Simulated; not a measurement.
## SiPbS3 (model cell, started as cubic perovskite with Si in the octahedra), mode at Γ of 25.0i cm⁻¹, pattern of space group no. 7: energy from the parent against largest atomic shift, fitted and tested on a withheld row

System: SiPbS3 (model cell, started as cubic perovskite with Si in the octahedra), mode at Γ of 25.0i cm⁻¹, pattern of space group no. 7, 2 Pb, 2 Si and 6 S in the cell. Cell as run: a = 6.050, b = 6.050, c = 5.618 Å, angles 90.0, 90.0, 90.0°, 10 atoms. From the study “SiPbS3 in P4bm, a phase reached by a soft mode: a soft mode frozen in”.

Method: DFT PBEsol, scalar-relativistic, plane waves, PAW; PAW set soft_1. Settings shared by all rows: cutoff 420 eV, 4×4×4 k-mesh. How so shallow a well moves with the k mesh was not tested. Of the 2 patterns followed to their end from this parent, this one reaches the lowest energy. Another end point lies within 1 meV/atom; how such a difference moves with mesh and cutoff was not tested. Each path keeps the symmetry of its pattern, so a lower phase may lie along a pattern not tried. Spin-orbit coupling is left out, which can matter for the heavy elements here. The starting cell was built on a prototype and not taken from a measurement, so the phase need not exist.

The table, with one value held back:

```tsv
largest atomic shift (Å)	energy from the parent (meV/atom)
0	0.000
0.04	-0.034
0.08	-0.126
0.14	-0.303
0.22	-0.303
0.32	?
0.45	8.456
```

Q: What energy from the parent should the row at largest atomic shift = 0.32 Å hold? Fit a suitable law to the other rows.

**Law.** Measured from the parent, where it is zero, the energy is expanded in even powers of the amplitude, as for a mode whose two signs are alike. In symbols, E = c2 u² + c4 u⁴ + c6 u⁶, with energy from the parent in meV/atom.

**Fit.** Least squares on 5 rows gives c2 = -21.7572, c4 = 322.232 and c6 = -42.352.

```tsv
largest atomic shift (Å)	computed	fit	computed − fit
0.04	-0.034	-0.0340	0.0000
0.08	-0.126	-0.1261	0.0001
0.14	-0.303	-0.3030	0.0000
0.22	-0.303	-0.3030	0.0000
0.45	8.456	8.4560	0.0000
```

The quadratic term is negative, so the parent is unstable along this mode; the fit's minimum lies at u = 0.184 Å, 0.369 meV/atom down.

**Prediction.** At largest atomic shift = 0.32 Å the law predicts 1.1054 meV/atom. The computed value is 1.093 meV/atom, 0.0124 below the prediction. The row lies between fitted rows, so this is an interpolation.

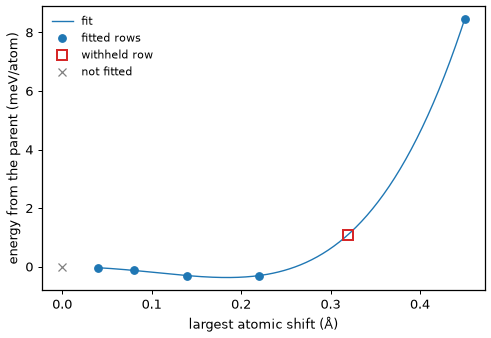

The rows, the fitted law and the withheld row.

Wall times in the study that this comes from, which may hold more runs than are used here (PBEsol, SiPbS3, cutoff 420 eV), all on 8 threads of Arm Neoverse V2, shared host:

| run | atoms | k-mesh | q-mesh | runs | wall time |
| --- | --- | --- | --- | --- | --- |
| SCF | 5 | 4×4×4 | – | 1 | 0.46 s |
| cell relaxation | 5 | 4×4×4 to 8×8×8 | – | 3 | 1.7 to 3 s each |
| DFPT phonons | 5 | 8×8×8 | various | 2 | 17 s to 6.2 min each |
| SCF | 10 | 4×4×4 to 8×6×6 | – | 32 | 1.8 to 4.2 s each |
| cell relaxation | 10 | 4×4×4 to 8×6×6 | – | 6 | 10 to 62 s each |
| DFPT phonons | 10 | 4×4×4 to 6×6×6 | – | 3 | 75 s to 2.8 min each |
| SCF | 20 | 6×6×6 | – | 8 | 8.6 to 12 s each |
| cell relaxation | 20 | 6×6×6 | – | 1 | 98 s |

[Logs are printed without paths, hosts, clocks, repeated set-up lines and the standing remarks that a program may print on its own settings, such as how far it seeks lower states.]

[Hosts, paths, dates, database ids (printed as entryN), source tags and the programs' standing remarks are cut or masked in the printed files.]
